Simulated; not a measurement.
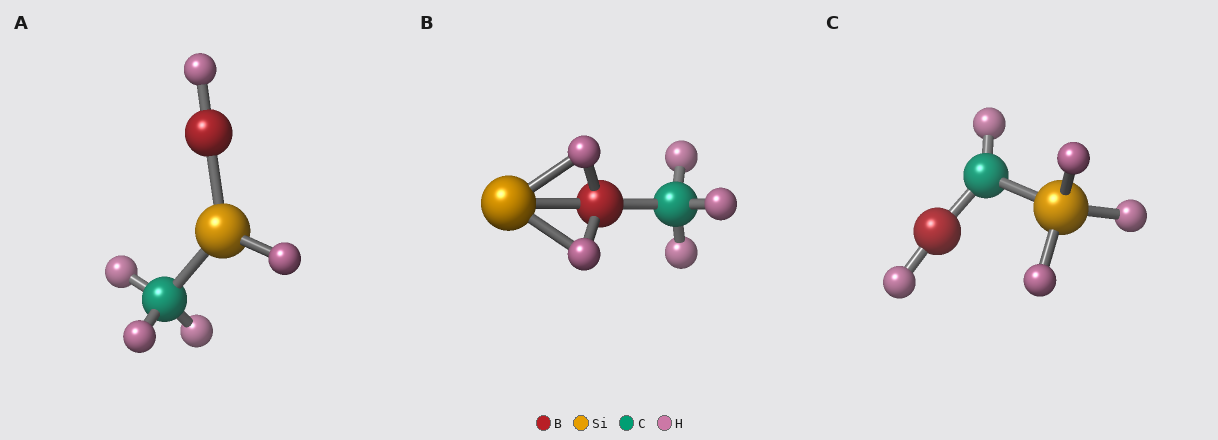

3 stationary structures of one formula. Geometries: PBE0-D4/def2-TZVP. Electronic energies: B3LYP-D4/def2-TZVPP, without zero-point energy. No frequency run is at hand to confirm each as a minimum. Each is one conformer, not always the lowest.

### Which structure is the most stable?

C is lowest (Cs); B lies 0.112 eV above it (Cs), A lies 1.269 eV above it (Cs).

Timing: 3 timed runs behind this (B3LYP-D4/def2-TZVPP; inputs of 8 atoms) needed 1.9 to 2.1 s of wall time each, on 2 threads of Arm Neoverse V1. The hosts were shared, and the program was a development build.
